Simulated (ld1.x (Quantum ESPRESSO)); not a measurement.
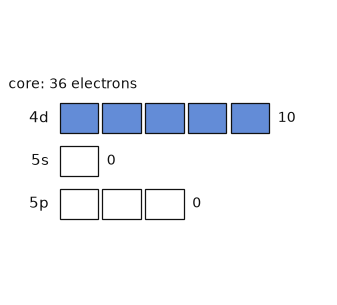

*The valence shells of the reference configuration: a box for each of the 2l + 1 orbitals, shaded by the share of the shell that is filled, with the electron count at the right.*

## Pseudopotential generation for Pd (part 1 of 2)

System: palladium (Pd, Z = 46), core [Kr], reference valence 4d10 5s0 5p0, valence charge 10.
Method: TM potential, PBE, scalar-relativistic, made with ld1.x (Quantum ESPRESSO) 7.5.

## Log
```
     Program LD1 v.7.5
     --------------------------- All-electron run ----------------------------

     Pd
     scalar relativistic calculation

     atomic number is 46.00
     dft =PBE   lsd =0 sic =0 latt =0  beta=0.20 tr2=1.0E-14
     Exchange-correlation= PBE
                           (   1   4   3   4   0   0   0)
     mesh =1235 r(mesh) =  99.12271 a.u. xmin = -7.00 dx = 0.01250
     1 Ry =  13.60569312 eV, c = 137.03599908

     n l     nl                  e(Ry)          e(Ha)          e(eV)
     1 0     1S 1( 2.00)     -1776.1962      -888.0981    -24166.3802
     2 0     2S 1( 2.00)      -259.3229      -129.6615     -3528.2678
     2 1     2P 1( 6.00)      -232.4914      -116.2457     -3163.2072
     3 0     3S 1( 2.00)       -46.7496       -23.3748      -636.0611
     3 1     3P 1( 6.00)       -37.9302       -18.9651      -516.0664
     4 0     4S 1( 2.00)        -6.2717        -3.1359       -85.3312
     4 1     4P 1( 6.00)        -3.7630        -1.8815       -51.1986
     3 2     3D 1(10.00)       -23.9242       -11.9621      -325.5048
     4 2     4D 1(10.00)        -0.2975        -0.1487        -4.0476
     5 0     5S 1( 0.00)        -0.2441        -0.1221        -3.3218
     5 1     5P 1( 0.00)        -0.0230        -0.0115        -0.3132

     final scf error:  7.7E-16 reached in  27 iterations

     Etot =  -10091.788518 Ry,   -5045.894259 Ha, -137305.777636 eV

     Ekin =   10467.765978 Ry,    5233.882989 Ha,  142421.211579 eV
     Encl =  -24386.667587 Ry,  -12193.333794 Ha, -331797.515482 eV
     Eh   =    4114.946448 Ry,    2057.473224 Ha,   55986.698584 eV
     Exc  =    -287.833356 Ry,    -143.916678 Ha,   -3916.172318 eV

     normalization and overlap integrals

     s(1S/1S) =  1.000000  <r> =   0.0319  <r2> =    0.0014  r(max) =   0.0207
     s(2S/2S) =  1.000000  <r> =   0.1383  <r2> =    0.0226  r(max) =   0.1175
     s(2P/2P) =  1.000000  <r> =   0.1206  <r2> =    0.0178  r(max) =   0.0938
     s(3S/3S) =  1.000000  <r> =   0.3793  <r2> =    0.1646  r(max) =   0.3401
     s(3P/3P) =  1.000000  <r> =   0.3787  <r2> =    0.1666  r(max) =   0.3358
     s(4S/4S) =  1.000000  <r> =   0.9469  <r2> =    1.0171  r(max) =   0.8469
     s(4P/4P) =  1.000000  <r> =   1.0444  <r2> =    1.2533  r(max) =   0.9129
     s(3D/3D) =  1.000000  <r> =   0.3576  <r2> =    0.1526  r(max) =   0.2819
     s(4D/4D) =  1.000000  <r> =   1.5904  <r2> =    3.2563  r(max) =   1.1012
     s(5S/5S) =  1.000000  <r> =   3.4552  <r2> =   14.0373  r(max) =   2.6748
     s(5P/5P) =  1.000000  <r> =   6.4137  <r2> =   52.0723  r(max) =   4.5216

     ------------------------ End of All-electron run ------------------------

     --------------------- Generating NC pseudopotential ---------------------

      Generating local pot.: lloc=1, matching radius rcloc =   3.2000

      Computing core charge for nlcc:

       r > 0.60 : true rho core
       r < 0.60 : rho core = a sin(br)/r    a=  39.79  b=   4.07

      Integrated core pseudo-charge :  14.65

      Wfc   5S  rcut= 2.576  Using Troullier-Martins method

      Wfc   4D  rcut= 1.158  Using Troullier-Martins method

     ------------------- End of pseudopotential generation -------------------

     --------------------------- All-electron run ----------------------------

     Pd
     scalar relativistic calculation

     atomic number is 46.00
     dft =PBE   lsd =0 sic =0 latt =0  beta=0.20 tr2=1.0E-14
     Exchange-correlation= PBE
                           (   1   4   3   4   0   0   0)
     mesh =1235 r(mesh) =  99.12271 a.u. xmin = -7.00 dx = 0.01250
     1 Ry =  13.60569312 eV, c = 137.03599908

     n l     nl                  e(Ry)          e(Ha)          e(eV)
     1 0     1S 1( 2.00)     -1776.1962      -888.0981    -24166.3802
     2 0     2S 1( 2.00)      -259.3229      -129.6615     -3528.2678
     2 1     2P 1( 6.00)      -232.4914      -116.2457     -3163.2072
     3 0     3S 1( 2.00)       -46.7496       -23.3748      -636.0611
     3 1     3P 1( 6.00)       -37.9302       -18.9651      -516.0664
     4 0     4S 1( 2.00)        -6.2717        -3.1359       -85.3312
     4 1     4P 1( 6.00)        -3.7630        -1.8815       -51.1986
     3 2     3D 1(10.00)       -23.9242       -11.9621      -325.5048
     4 2     4D 1(10.00)        -0.2975        -0.1487        -4.0476
     5 0     5S 1( 0.00)        -0.2441        -0.1221        -3.3218
     5 1     5P 1( 0.00)        -0.0230        -0.0115        -0.3132

     final scf error:  7.7E-16 reached in  27 iterations

     Etot =  -10091.788518 Ry,   -5045.894259 Ha, -137305.777636 eV

     Ekin =   10467.765978 Ry,    5233.882989 Ha,  142421.211579 eV
     Encl =  -24386.667587 Ry,  -12193.333794 Ha, -331797.515482 eV
     Eh   =    4114.946448 Ry,    2057.473224 Ha,   55986.698584 eV
     Exc  =    -287.833356 Ry,    -143.916678 Ha,   -3916.172318 eV

     normalization and overlap integrals

     s(1S/1S) =  1.000000  <r> =   0.0319  <r2> =    0.0014  r(max) =   0.0207
     s(2S/2S) =  1.000000  <r> =   0.1383  <r2> =    0.0226  r(max) =   0.1175
     s(2P/2P) =  1.000000  <r> =   0.1206  <r2> =    0.0178  r(max) =   0.0938
     s(3S/3S) =  1.000000  <r> =   0.3793  <r2> =    0.1646  r(max) =   0.3401
     s(3P/3P) =  1.000000  <r> =   0.3787  <r2> =    0.1666  r(max) =   0.3358
     s(4S/4S) =  1.000000  <r> =   0.9469  <r2> =    1.0171  r(max) =   0.8469
     s(4P/4P) =  1.000000  <r> =   1.0444  <r2> =    1.2533  r(max) =   0.9129
     s(3D/3D) =  1.000000  <r> =   0.3576  <r2> =    0.1526  r(max) =   0.2819
     s(4D/4D) =  1.000000  <r> =   1.5904  <r2> =    3.2563  r(max) =   1.1012
     s(5S/5S) =  1.000000  <r> =   3.4552  <r2> =   14.0373  r(max) =   2.6748
     s(5P/5P) =  1.000000  <r> =   6.4137  <r2> =   52.0723  r(max) =   4.5216

     ------------------------ End of All-electron run ------------------------

     Computing logarithmic derivative in   3.49953
     Computing logarithmic derivative in   3.49953
     Computing the partial wave expansion
     R is outside the sphere for l=    0 j= 0.00
       no projector for channel:   1
     R is outside the sphere for l=    2 j= 0.00

     ---------------------- Testing the pseudopotential ----------------------

     Pd
     scalar relativistic calculation

     atomic number is 46.00   valence charge is 10.00
     dft =PBE   lsd =0 sic =0 latt =0  beta=0.20 tr2=1.0E-14
     mesh =1235 r(mesh) =  99.12271 xmin = -7.00 dx = 0.01250

     n l     nl             e AE (Ry)        e PS (Ry)    De AE-PS (Ry)
     3 2     4D   1(10.00)       -0.29749       -0.29746       -0.00003
     1 0     5S   1( 0.00)       -0.24415       -0.24415        0.00000
     2 1     5P   1( 0.00)       -0.02302       -0.02304        0.00002

     eps = 9.0E-15  iter =  7

     Etot =  -10091.788518 Ry,   -5045.894259 Ha, -137305.777636 eV
     Etotps =   -91.448743 Ry,     -45.724371 Ha,   -1244.223528 eV

     Ekin =      56.646429 Ry,      28.323215 Ha,     770.713930 eV
     Encl =    -100.620743 Ry,     -50.310372 Ha,   -1369.014952 eV
     Ehrt =      58.080816 Ry,      29.040408 Ha,     790.229753 eV
     Ecxc =     -46.799419 Ry,     -23.399710 Ha,    -636.738539 eV
     (Ecc =     -31.962901 Ry,     -15.981450 Ha,    -434.877417 eV)
     Epseu=     -58.755825 Ry,     -29.377912 Ha,    -799.413720 eV

     ---------------------- End of pseudopotential test ----------------------
```

## Output of the test run (extracts)
```
     ---------------------- Testing the pseudopotential ----------------------

     Pd
     scalar relativistic calculation

     atomic number is 46.00   valence charge is 10.00
     dft =PBE   lsd =0 sic =0 latt =0  beta=0.20 tr2=1.0E-14
     mesh =1235 r(mesh) =  99.12271 xmin = -7.00 dx = 0.01250

     n l     nl             e AE (Ry)        e PS (Ry)    De AE-PS (Ry)
     3 2     4D   1(10.00)       -0.29749       -0.29746       -0.00003
     1 0     5S   1( 0.00)       -0.24415       -0.24415        0.00000
     2 1     5P   1( 0.00)       -0.02302       -0.02304        0.00002

     eps = 6.7E-15  iter =  6

     Etot =  -10091.788518 Ry,   -5045.894259 Ha, -137305.777636 eV
     Etotps =   -91.448741 Ry,     -45.724371 Ha,   -1244.223510 eV

     Ekin =      56.646430 Ry,      28.323215 Ha,     770.713949 eV
     Encl =    -100.620743 Ry,     -50.310371 Ha,   -1369.014950 eV
     Ehrt =      58.080815 Ry,      29.040408 Ha,     790.229750 eV
     Ecxc =     -46.799419 Ry,     -23.399710 Ha,    -636.738539 eV
     (Ecc =     -31.962901 Ry,     -15.981450 Ha,    -434.877417 eV)
     Epseu=     -58.755825 Ry,     -29.377912 Ha,    -799.413721 eV

     ---------------------- End of pseudopotential test ----------------------

     ---------------------- Testing the pseudopotential ----------------------

     Pd
     scalar relativistic calculation

     atomic number is 46.00   valence charge is 10.00
     dft =PBE   lsd =0 sic =0 latt =0  beta=0.20 tr2=1.0E-14
     mesh =1235 r(mesh) =  99.12271 xmin = -7.00 dx = 0.01250

     n l     nl             e AE (Ry)        e PS (Ry)    De AE-PS (Ry)
     3 2     4D   1( 9.00)       -1.07411       -1.09425        0.02014  !
     1 0     5S   1( 0.00)       -0.81158       -0.81434        0.00276
     2 1     5P   1( 0.00)       -0.45944       -0.45911       -0.00033

     eps = 3.6E-15  iter = 12

     Etot =  -10091.118567 Ry,   -5045.559283 Ha, -137296.662487 eV
     Etotps =   -90.770615 Ry,     -45.385308 Ha,   -1234.997136 eV
     dEtot_ae =       0.669951 Ry
     dEtot_ps =       0.678126 Ry,   Delta E=      -0.008175 Ry

     Ekin =      55.157627 Ry,      27.578814 Ha,     750.457749 eV
     Encl =     -92.959302 Ry,     -46.479651 Ha,   -1264.775741 eV
     Ehrt =      50.355640 Ry,      25.177820 Ha,     685.123390 eV
     Ecxc =     -46.037076 Ry,     -23.018538 Ha,    -626.366332 eV
     (Ecc =     -31.962901 Ry,     -15.981450 Ha,    -434.877417 eV)
     Epseu=     -57.287504 Ry,     -28.643752 Ha,    -779.436202 eV

     ---------------------- End of pseudopotential test ----------------------

     ---------------------- Testing the pseudopotential ----------------------

     Pd
     scalar relativistic calculation

     atomic number is 46.00   valence charge is 10.00
     dft =PBE   lsd =0 sic =0 latt =0  beta=0.20 tr2=1.0E-14
     mesh =1235 r(mesh) =  99.12271 xmin = -7.00 dx = 0.01250

     n l     nl             e AE (Ry)        e PS (Ry)    De AE-PS (Ry)
     3 2     4D   1( 8.00)       -2.00839       -2.06820        0.05981  !
     1 0     5S   1( 0.00)       -1.48819       -1.51019        0.02200  !
     2 1     5P   1( 0.00)       -1.03472       -1.04086        0.00615  !

     eps = 2.9E-15  iter =  7

     Etot =  -10089.588436 Ry,   -5044.794218 Ha, -137275.843995 eV
     Etotps =   -89.201724 Ry,     -44.600862 Ha,   -1213.651279 eV
     dEtot_ae =       2.200082 Ry
     dEtot_ps =       2.247018 Ry,   Delta E=      -0.046936 Ry

     Ekin =      52.466522 Ry,      26.233261 Ha,     713.843397 eV
     Encl =     -84.103047 Ry,     -42.051523 Ha,   -1144.280246 eV
     Ehrt =      41.885792 Ry,      20.942896 Ha,     569.885229 eV
     Ecxc =     -44.982228 Ry,     -22.491114 Ha,    -612.014396 eV
     (Ecc =     -31.962901 Ry,     -15.981450 Ha,    -434.877417 eV)
     Epseu=     -54.468762 Ry,     -27.234381 Ha,    -741.085263 eV

     ---------------------- End of pseudopotential test ----------------------

     ---------------------- Testing the pseudopotential ----------------------

     Pd
     scalar relativistic calculation

     atomic number is 46.00   valence charge is 10.00
     dft =PBE   lsd =0 sic =0 latt =0  beta=0.20 tr2=1.0E-14
     mesh =1235 r(mesh) =  99.12271 xmin = -7.00 dx = 0.01250

     n l     nl             e AE (Ry)        e PS (Ry)    De AE-PS (Ry)
     3 2     4D   1( 7.00)       -3.06040       -3.17096        0.11056  !
     1 0     5S   1( 0.00)       -2.24747       -2.32443        0.07695  !
     2 1     5P   1( 0.00)       -1.70442       -1.72894        0.02452  !

     eps = 4.0E-15  iter = 10

     Etot =  -10087.063043 Ry,   -5043.531521 Ha, -137241.484272 eV
     Etotps =   -86.591446 Ry,     -43.295723 Ha,   -1178.136642 eV
     dEtot_ae =       4.725475 Ry
     dEtot_ps =       4.857295 Ry,   Delta E=      -0.131820 Ry

     Ekin =      48.685368 Ry,      24.342684 Ha,     662.398179 eV
     Encl =     -74.541978 Ry,     -37.270989 Ha,   -1014.195275 eV
     Ehrt =      33.410497 Ry,      16.705249 Ha,     454.572970 eV
     Ecxc =     -43.708916 Ry,     -21.854458 Ha,    -594.690091 eV
     (Ecc =     -31.962901 Ry,     -15.981450 Ha,    -434.877417 eV)
     Epseu=     -50.436418 Ry,     -25.218209 Ha,    -686.222425 eV

     ---------------------- End of pseudopotential test ----------------------

     ---------------------- Testing the pseudopotential ----------------------

     Pd
     scalar relativistic calculation

     atomic number is 46.00   valence charge is 10.00
     dft =PBE   lsd =0 sic =0 latt =0  beta=0.20 tr2=1.0E-14
     mesh =1235 r(mesh) =  99.12271 xmin = -7.00 dx = 0.01250

     n l     nl             e AE (Ry)        e PS (Ry)    De AE-PS (Ry)
     3 2     4D   1( 9.50)       -0.66208       -0.66932        0.00723  !
     1 0     5S   1( 0.00)       -0.51149       -0.51158        0.00009
     2 1     5P   1( 0.00)       -0.21806       -0.21741       -0.00066

     eps = 7.1E-15  iter =  7

     Etot =  -10091.550850 Ry,   -5045.775425 Ha, -137302.543995 eV
     Etotps =   -91.209527 Ry,     -45.604763 Ha,   -1240.968834 eV
     dEtot_ae =       0.237668 Ry
     dEtot_ps =       0.239214 Ry,   Delta E=      -0.001546 Ry

     Ekin =      56.057005 Ry,      28.028503 Ha,     762.694408 eV
     Encl =     -96.988044 Ry,     -48.494022 Ha,   -1319.589565 eV
     Ehrt =      54.376552 Ry,      27.188276 Ha,     739.830685 eV
     Ecxc =     -46.460522 Ry,     -23.230261 Ha,    -632.127604 eV
     (Ecc =     -31.962901 Ry,     -15.981450 Ha,    -434.877417 eV)
     Epseu=     -58.194518 Ry,     -29.097259 Ha,    -791.776758 eV

     ---------------------- End of pseudopotential test ----------------------
```

(Continued in part 2.) Outcome of the run: generated.

The run behind this took 1.4 s of wall time on one thread (processor not recorded).
